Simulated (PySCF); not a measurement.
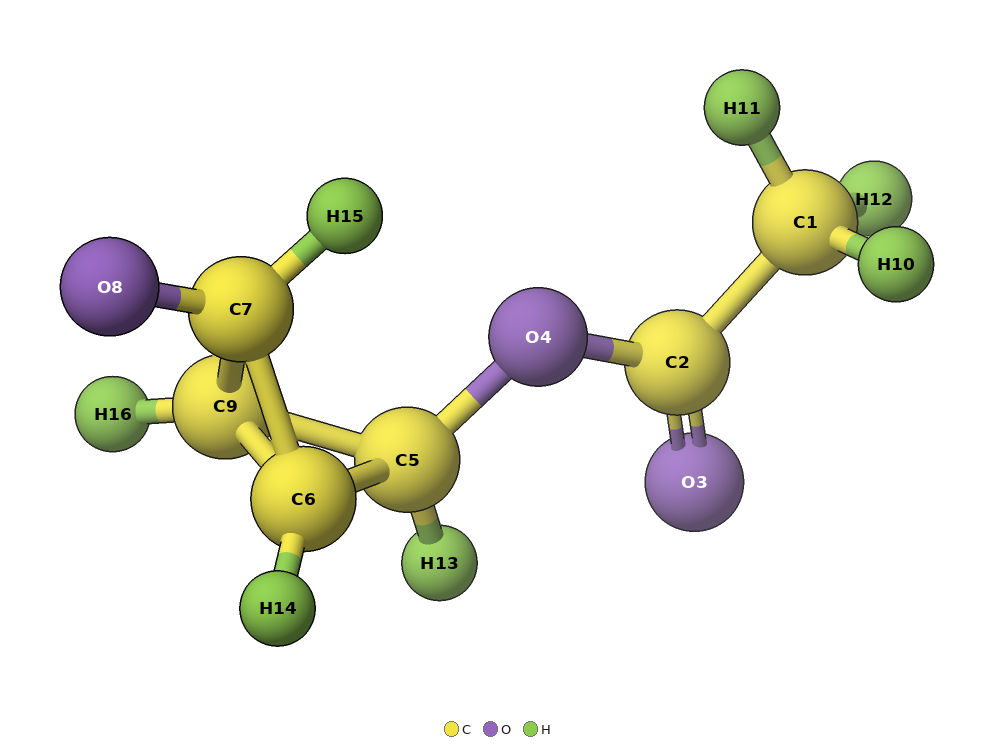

The species is neutral and a spin doublet. Computed geometry: GFN2-xTB optimisation. No frequency run is at hand to confirm it as a minimum. Properties computed with UKS B3LYP, pcH-1 on C H O, non-relativistic (PySCF 2.14.0).

Give the isotropic hyperfine couplings (Fermi-contact term alone) of C1, C2, O3, O4, C5, C6, C7, O8, C9, H10, H11, H12, H13, H14, H15, H16.

```json
{"atom": "C1", "isotope": "13C", "a_iso (MHz)": "−0.1"}
{"atom": "C2", "isotope": "13C", "a_iso (MHz)": "−0.2"}
{"atom": "O3", "isotope": "17O", "a_iso (MHz)": "0.1"}
{"atom": "O4", "isotope": "17O", "a_iso (MHz)": "2.0"}
{"atom": "C5", "isotope": "13C", "a_iso (MHz)": "−5.4"}
{"atom": "C6", "isotope": "13C", "a_iso (MHz)": "75.2"}
{"atom": "C7", "isotope": "13C", "a_iso (MHz)": "−40.4"}
{"atom": "O8", "isotope": "17O", "a_iso (MHz)": "−40.5"}
{"atom": "C9", "isotope": "13C", "a_iso (MHz)": "74.8"}
{"atom": "H10", "isotope": "1H", "a_iso (MHz)": "0.1"}
{"atom": "H11", "isotope": "1H", "a_iso (MHz)": "0.0"}
{"atom": "H12", "isotope": "1H", "a_iso (MHz)": "0.0"}
{"atom": "H13", "isotope": "1H", "a_iso (MHz)": "−4.3"}
{"atom": "H14", "isotope": "1H", "a_iso (MHz)": "10.0"}
{"atom": "H15", "isotope": "1H", "a_iso (MHz)": "−9.8"}
{"atom": "H16", "isotope": "1H", "a_iso (MHz)": "10.1"}
```

The PySCF run behind this (16 atoms in its input) took 96 s (wall time) on one thread of Arm Neoverse V2, with a peak memory of 0.98 GiB. The host was shared, so the time is rough.
